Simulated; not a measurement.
# B₂H₄OSi (SMILES BB[SiH]=O): what the fields show

```xyz
8

B    -1.2962    0.7977   -0.4679
B     0.1573    0.0877   -0.6698
Si    1.1195   -0.8460    0.8329
O     2.0525   -0.1099    1.8154
H    -1.3861    1.9427   -0.0890
H    -2.3312    0.1991   -0.6558
H     0.7464    0.1002   -1.7271
H     0.8562   -2.3214    0.9166
```

The calculation used an electronic-structure code, RKS B3LYP/def2-SVP.

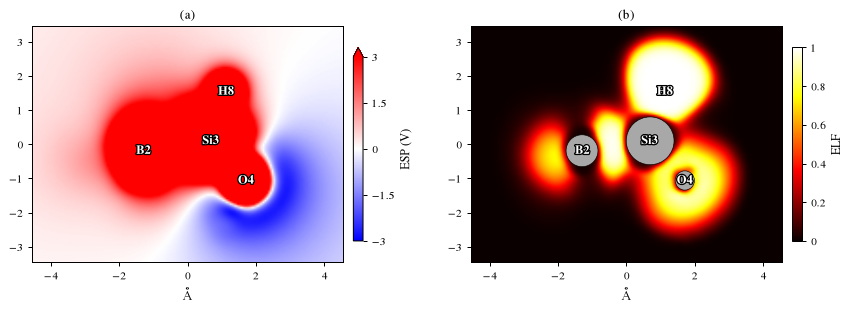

Figure 1. (a) molecular electrostatic potential; (b) ELF on the plane of atoms B2, Si3 and O4. Grey discs cover the atomic cores in the ELF map.

Question: Interpret the plot.

Answer: Atoms in the plane: B, Si, O and H. Si–O (1.54 Å): the ELF peaks at about 0.85 between the atoms, as expected for a polar covalent bond. Si–B (2.01 Å): the ELF peaks at about 1 between the atoms (a covalent bond). Si–H (1.50 Å): the ELF climbs to about 1 towards the hydrogen, as it does in any bond to H. The ELF also peaks beside O4, away from the bonds: lone-pair regions. In this plane, outside the dense part of the molecule, the potential is most negative (−2.7 V) near O4.

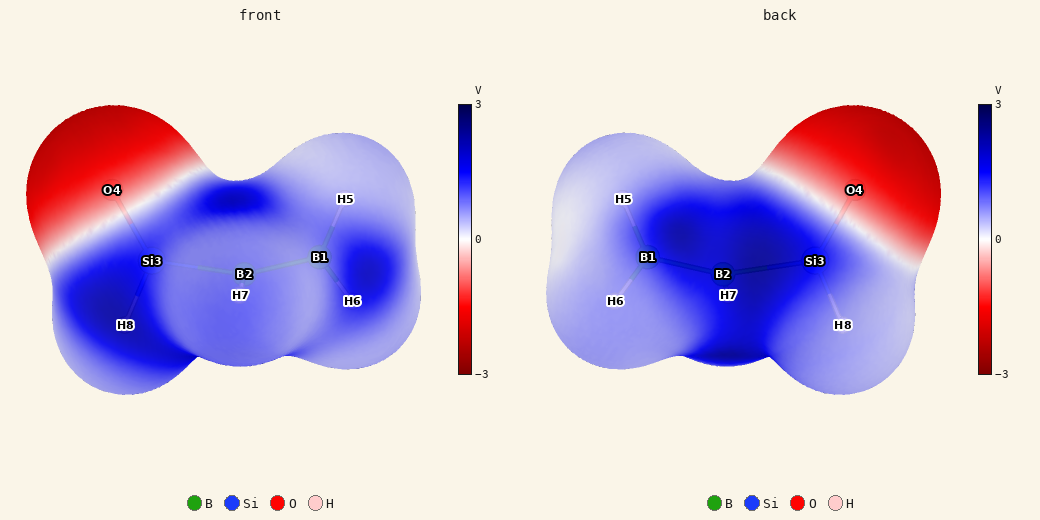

Figure 2. The electrostatic potential painted on the density surface at 0.002 e/bohr³, seen from the front and from behind; the colour scale runs from red (negative) to blue (positive).

Question: Describe the electrostatic potential map.

Answer: The most negative region (about −2.2 V) lies over O4, the most positive (about +2.3 V) over B2 and Si3. O4 is a likely acceptor of a hydrogen bond.

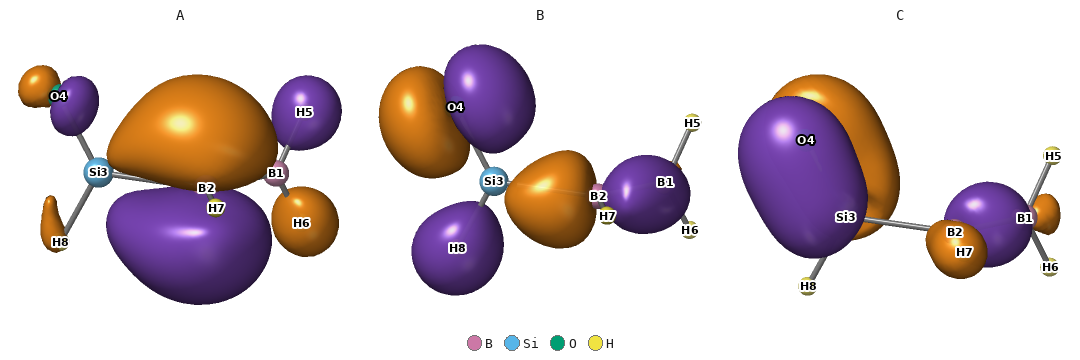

Figure 3. Three frontier orbitals at ±0.1 Å⁻³ᐟ² (orange and purple are the two phases), in no order.

Question: Which picture is the HOMO−1, the HOMO and the LUMO?

Answer: C is the HOMO−1 (−8.32 eV). It lies mainly on O4 (about 65 %) and Si3 (about 25 %). B is the HOMO (−7.28 eV). It lies mainly on O4 (about 60 %), Si3 (about 15 %), B2 (about 10 %) and H8 (about 10 %). A is the LUMO (−2.91 eV). It lies mainly on B2 (about 55 %), Si3 (about 15 %) and B1 (about 10 %).

Question: What is the HOMO–LUMO gap?

Answer: 4.37 eV between the orbital energies.

Timing: the B3LYP/def2-SVP relaxation behind this (8 atoms in its input) took 32 s of wall time on one thread of Arm Neoverse V1, with a peak memory of 0.14 GiB. Launch command: `dft run input.yaml --threads 1 --pin off --max-ram 2048MiB --backend cpu --events-out ev --progress --plain --runs-dir out`. The host was shared with other jobs. The program was a development build.
